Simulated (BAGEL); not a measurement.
# AlCNF2 (SMILES N#[C][Al]([F])[F]): levels of theory compared

Aim: a comparison of 4 runs (B3LYP/6-31G*, B3LYP/aug-cc-pVDZ, PBE0/aug-cc-pVDZ, RI-MP2/aug-cc-pVDZ) of AlCNF2. 

The results are computed with BAGEL 1.2.2.

## Step 1: The structure to begin with

AlCNF2: 5 atoms, total charge 0, spin state singlet. As SMILES, `N#[C][Al]([F])[F]`. The coordinates come from a PBE0-D4/def2-TZVP relaxation.

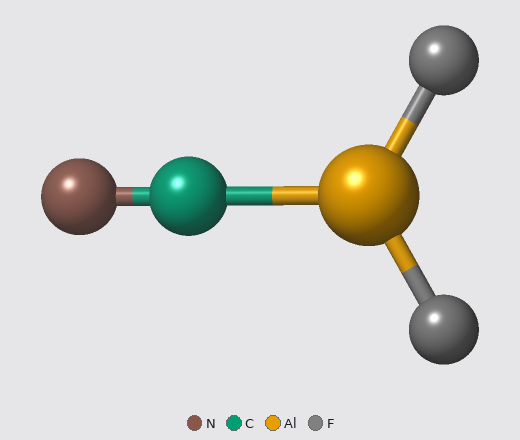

Viewed from a chosen angle; nitrogen brown, carbon teal, aluminium amber, fluorine grey.

## Step 2: The energy at B3LYP/6-31G(d) (density fitting with qzvpp-jkfit, spherical functions) (run 1)

Contents of dft.json:

```json
{ "bagel" : [

{
  "title" : "molecule",
  "basis" : "6-31gs.json",
  "df_basis" : "qzvpp-jkfit",
  "angstrom" : true,
  "geometry" : [
    { "atom" : "N", "xyz" : [    1.528500,   -1.248600,    1.351800 ] },
    { "atom" : "C", "xyz" : [    0.794100,   -0.651900,    0.694100 ] },
    { "atom" : "Al", "xyz" : [   -0.419700,    0.334400,   -0.393100 ] },
    { "atom" : "F", "xyz" : [   -1.703400,   -0.425200,   -1.042500 ] },
    { "atom" : "F", "xyz" : [   -0.149600,    1.917700,   -0.651800 ] }
  ]
},
{
  "title" : "ks",
  "xc_func" : "b3lyp"
},
{
  "title" : "print",
  "file" : "orbitals.molden",
  "orbitals" : true
}

]}
```

The basis set 6-31G* is read from a file made from the Basis Set Exchange's data (not shown).

Launch:

```
$ BAGEL_NUM_THREADS=1 BAGEL dft.json > dft.out
```

Standard output:

```text
* using 1 threads per process

  ===============================================================
  ===============================================================

  *** Geometry ***

  { "atom" : "N", "xyz" : [      2.888446,     -2.359512,      2.554532 ] },
  { "atom" : "C", "xyz" : [      1.500632,     -1.231912,      1.311659 ] },
  { "atom" : "Al", "xyz" : [     -0.793118,      0.631924,     -0.742851 ] },
  { "atom" : "F", "xyz" : [     -3.218959,     -0.803512,     -1.970039 ] },
  { "atom" : "F", "xyz" : [     -0.282703,      3.623928,     -1.231723 ] },

  Number of auxiliary basis functions:      434

  Since a DF basis is specified, we compute 2- and 3-index integrals:
    o Being stored without compression. Storage requirement is 0.019 GB

  Number of basis functions:       74
  Number of electrons      :       44

    * METHOD: MOLECULE                             0.15

  *** Kohn-Sham DFT ***

    * Removing 7717 points whose weight is below 1.00e-10
    * Grid points: 66813

  === Nuclear Repulsion ===
   182.9006604244

       - DIIS with orbital gradients will be used.

  === KS iteration (b3lyp / 6-31gs.json) ===
      0       -506.52419627          0.12282183           0.19
      1       -407.96402132          0.22737862           0.18
      2       -480.33762745          0.16012072           0.18
      3       -502.36651066          0.19731880           0.18
      4       -525.93168566          0.10419520           0.18
      5       -533.82083087          0.05731501           0.18
      6       -534.72564643          0.03408004           0.18
      7       -535.05599359          0.01115168           0.18
      8       -535.10186728          0.00389867           0.18
      9       -535.10575535          0.00192258           0.18
     10       -535.10686889          0.00030893           0.18
     11       -535.10689788          0.00003212           0.18
     12       -535.10689827          0.00000458           0.18
     13       -535.10689827          0.00000153           0.18
     14       -535.10689827          0.00000109           0.18
     15       -535.10689827          0.00000024           0.18
     16       -535.10689827          0.00000003           0.18
     17       -535.10689827          0.00000001           0.18
     18       -535.10689827          0.00000001           0.18
    * SCF iteration converged.

    * Permanent dipole moment:
           (    0.431485,    -0.350495,     0.386223) a.u.

    * METHOD: KS                                   3.64

    * METHOD: PRINT                                0.01

  ===============================================================
```

Wall time 4.2 s (1 thread of Arm Neoverse V2, shared host); peak memory 0.26 GiB.

## Step 3: The energy at B3LYP/aug-cc-pVDZ (density fitting with qzvpp-jkfit) (run 2)

Contents of input.json:

```json
{ "bagel": [

{
  "title": "molecule",
  "basis": "aug-cc-pvdz.json",
  "df_basis": "qzvpp-jkfit",
  "angstrom": "true",
  "geometry": [
    { "atom": "N", "xyz": [       1.528500,      -1.248600,       1.351800 ] },
    { "atom": "C", "xyz": [       0.794100,      -0.651900,       0.694100 ] },
    { "atom": "Al", "xyz": [      -0.419700,       0.334400,      -0.393100 ] },
    { "atom": "F", "xyz": [      -1.703400,      -0.425200,      -1.042500 ] },
    { "atom": "F", "xyz": [      -0.149600,       1.917700,      -0.651800 ] }
  ]
},

{
  "title": "ks",
  "xc_func": "b3lyp"
},

{
  "title": "print",
  "file": "orbitals.molden",
  "orbitals": "true"
}

]}
```

The basis set aug-cc-pVDZ is read from a file made from the Basis Set Exchange's data (not shown).

Launch:

```
$ BAGEL_NUM_THREADS=1 BAGEL input.json > input.out
```

Standard output:

```text
* using 1 threads per process

  ===============================================================
  ===============================================================

  *** Geometry ***

  { "atom" : "N", "xyz" : [      2.888446,     -2.359512,      2.554532 ] },
  { "atom" : "C", "xyz" : [      1.500632,     -1.231912,      1.311659 ] },
  { "atom" : "Al", "xyz" : [     -0.793118,      0.631924,     -0.742851 ] },
  { "atom" : "F", "xyz" : [     -3.218959,     -0.803512,     -1.970039 ] },
  { "atom" : "F", "xyz" : [     -0.282703,      3.623928,     -1.231723 ] },

  Number of auxiliary basis functions:      434

  Since a DF basis is specified, we compute 2- and 3-index integrals:
    o Being stored without compression. Storage requirement is 0.049 GB

  Number of basis functions:      119
  Number of electrons      :       44

    * METHOD: MOLECULE                             0.19

  *** Kohn-Sham DFT ***

    * Removing 7717 points whose weight is below 1.00e-10
    * Grid points: 66813

  === Nuclear Repulsion ===
   182.9006604244

       - DIIS with orbital gradients will be used.

  === KS iteration (b3lyp / aug-cc-pvdz.json) ===
      0       -505.32452009          0.08188669           0.30
      1       -394.97360663          0.23654986           0.28
      2       -480.59568550          0.13744950           0.28
      3       -457.85830318          0.23440641           0.28
      4       -534.32428069          0.03940268           0.28
      5       -533.52569513          0.04003813           0.28
      6       -535.03877140          0.01293278           0.28
      7       -535.10138708          0.01041180           0.28
      8       -535.15965048          0.00414175           0.28
      9       -535.16616218          0.00294482           0.28
     10       -535.17139825          0.00053712           0.28
     11       -535.17155645          0.00006904           0.28
     12       -535.17155915          0.00001509           0.28
     13       -535.17155934          0.00000297           0.28
     14       -535.17155935          0.00000060           0.28
     15       -535.17155935          0.00000019           0.28
     16       -535.17155935          0.00000006           0.28
     17       -535.17155935          0.00000002           0.28
     18       -535.17155935          0.00000000           0.28
    * SCF iteration converged.

    * Permanent dipole moment:
           (    0.420585,    -0.341626,     0.376451) a.u.

    * METHOD: KS                                   5.68

    * METHOD: PRINT                                0.02

  ===============================================================
```

Run time: 6.3 s. Hardware: 1 thread of Arm Neoverse V2, shared host; peak memory 0.39 GiB.

Run 3 isn't shown in full; the table further down has it.

## Step 4: The energy at RI-MP2/aug-cc-pVDZ (density fitting with qzvpp-jkfit) (run 4)

Contents of calc.json:

```json
{ "bagel" : [

{
  "title" : "molecule",
  "basis" : "aug-cc-pvdz.json",
  "df_basis" : "qzvpp-jkfit",
  "angstrom" : true,
  "geometry" : [
    { "atom" : "N", "xyz" : [       1.528500,      -1.248600,       1.351800 ] },
    { "atom" : "C", "xyz" : [       0.794100,      -0.651900,       0.694100 ] },
    { "atom" : "Al", "xyz" : [      -0.419700,       0.334400,      -0.393100 ] },
    { "atom" : "F", "xyz" : [      -1.703400,      -0.425200,      -1.042500 ] },
    { "atom" : "F", "xyz" : [      -0.149600,       1.917700,      -0.651800 ] }
  ]
},

{
  "title" : "hf"
},

{
  "title" : "mp2",
  "ncore" : 9
}

]}
```

The basis set aug-cc-pVDZ is read from a file made from the Basis Set Exchange's data (not shown).

Launch:

```
$ BAGEL_NUM_THREADS=1 BAGEL calc.json > calc.out
```

Standard output:

```text
* using 1 threads per process

  ===============================================================
  ===============================================================

  *** Geometry ***

  { "atom" : "N", "xyz" : [      2.888446,     -2.359512,      2.554532 ] },
  { "atom" : "C", "xyz" : [      1.500632,     -1.231912,      1.311659 ] },
  { "atom" : "Al", "xyz" : [     -0.793118,      0.631924,     -0.742851 ] },
  { "atom" : "F", "xyz" : [     -3.218959,     -0.803512,     -1.970039 ] },
  { "atom" : "F", "xyz" : [     -0.282703,      3.623928,     -1.231723 ] },

  Number of auxiliary basis functions:      434

  Since a DF basis is specified, we compute 2- and 3-index integrals:
    o Being stored without compression. Storage requirement is 0.049 GB

  Number of basis functions:      119
  Number of electrons      :       44

    * METHOD: MOLECULE                             0.19

  *** RHF ***

  === Nuclear Repulsion ===
   182.9006604244

      * DIIS with orbital gradients will be used.

  === RHF iteration (aug-cc-pvdz.json) ===
      0       -532.82764266          0.02058726           0.07
      1       -533.05312727          0.01852770           0.07
      2       -533.31269598          0.00182433           0.07
      3       -533.31531834          0.00088745           0.07
      4       -533.31605549          0.00024283           0.07
      5       -533.31610416          0.00006545           0.07
      6       -533.31611057          0.00002714           0.07
      7       -533.31611190          0.00001453           0.07
      8       -533.31611236          0.00000649           0.07
      9       -533.31611245          0.00000267           0.07
     10       -533.31611247          0.00000100           0.07
     11       -533.31611247          0.00000041           0.07
     12       -533.31611247          0.00000008           0.07
     13       -533.31611247          0.00000003           0.07
     14       -533.31611247          0.00000001           0.07
     15       -533.31611247          0.00000000           0.07
    * SCF iteration converged.

    * Permanent dipole moment:
           (    0.438167,    -0.355910,     0.392166) a.u.

    * METHOD: HF                                   1.27

  *** RHF ***

  === Nuclear Repulsion ===
   182.9006604244

      * DIIS with orbital gradients will be used.

  === RHF iteration (aug-cc-pvdz.json) ===
      0       -533.31611247          0.00000000           0.07
    * SCF iteration converged.

    * Permanent dipole moment:
           (    0.438167,    -0.355910,     0.392165) a.u.

  === DF-MP2 calculation ===

    * freezing 9 orbitals
    * 3-index integral transformation done
    * assembly done

      MP2 correlation energy:   -0.7513155987      0.06

      MP2 total energy:       -534.0674280662

    * METHOD: MP2                                  0.21

  ===============================================================
```

Wall time 1.8 s (1 thread of Arm Neoverse V2, shared host); peak memory 0.15 GiB.

## Step 5: All runs side by side

| run | level | frozen core orbitals | energy (Eh) | dipole moment (D) | HOMO energy (eV) | LUMO energy (eV) | wall time |
| --- | --- | --- | --- | --- | --- | --- | --- |
| 1 | B3LYP/6-31G* (density fitting with qzvpp-jkfit, spherical functions) | – | -535.106898 | 1.72 | -9.91 | -1.99 | 4.2 s |
| 2 | B3LYP/aug-cc-pVDZ (density fitting with qzvpp-jkfit) | – | -535.171559 | 1.68 | -10.30 | -2.40 | 6.3 s |
| 3 | PBE0/aug-cc-pVDZ (density fitting with qzvpp-jkfit) | – | -534.734999 | 1.65 | -10.58 | -2.15 | 6 s |
| 4 | RI-MP2/aug-cc-pVDZ (density fitting with qzvpp-jkfit) | 9 | -534.067428 | – | – | – | 1.8 s |

## Step 6: Summary of results

| quantity | value |
| --- | --- |
| run 4: total energy | -534.06743 Eh |
| run 4: correlation energy (9 core orbitals frozen) | -751.3 mEh |

Over runs 1, 2, 3 the dipole moment (its size) runs from 1.65 D (PBE0/aug-cc-pVDZ) to 1.72 D (B3LYP/6-31G*). The two ends differ in method and basis. Over runs 1, 2, 3 the HOMO–LUMO gap runs from 7.89 eV (B3LYP/aug-cc-pVDZ) to 8.43 eV (PBE0/aug-cc-pVDZ). Totals of different functionals can't be ranked against each other. All runs together took 18 s, the longest 6.3 s.
